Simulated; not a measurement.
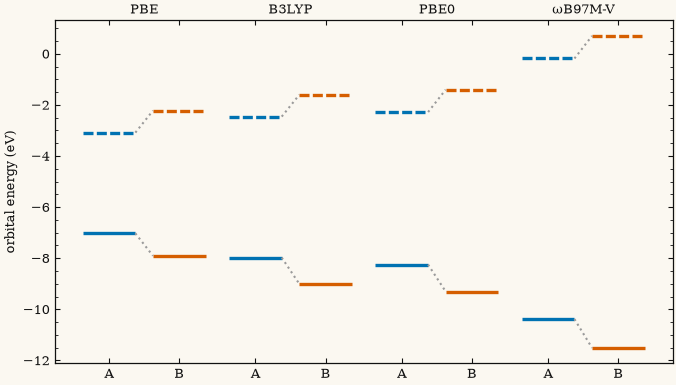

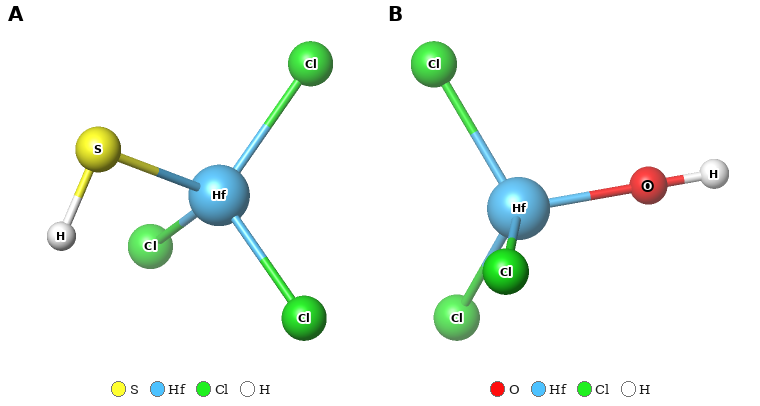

One change: A, HfHSCl₃ (SMILES [SH][Hf]([Cl])([Cl])[Cl]), becomes B, HfHOCl₃ (SMILES [OH][Hf]([Cl])([Cl])[Cl]). SH on Hf is replaced by OH. HOMO (solid) and LUMO (dashed) computed in def2-TZVPP at PBE0-D4/def2-TZVP geometries, both minima by their frequencies, gas phase. Empty levels above zero depend strongly on the basis.

What does the change do to HOMO and LUMO?

Answer. PBE: the HOMO falls by 0.88 eV, the LUMO rises by 0.86 eV, and the separation goes from 3.94 to 5.68 eV. B3LYP: the HOMO falls by 1.03 eV, the LUMO rises by 0.85 eV, and the separation goes from 5.52 to 7.40 eV. PBE0: the HOMO falls by 1.05 eV, the LUMO rises by 0.88 eV, and the separation goes from 5.97 to 7.90 eV. ωB97M-V: the HOMO falls by 1.13 eV, the LUMO rises by 0.88 eV, and the separation goes from 10.20 to 12.21 eV.

Do the functionals agree on the effect?

Answer. They agree on the direction for both levels; the HOMO shift lies between −1.13 and −0.88 eV and the LUMO shift between 0.85 and 0.88 eV, while the separations themselves differ by up to 6.5 eV between functionals.

Known limits of this run: core potentials past krypton; spin-orbit coupling is left out, and with Hf it can shift these values.
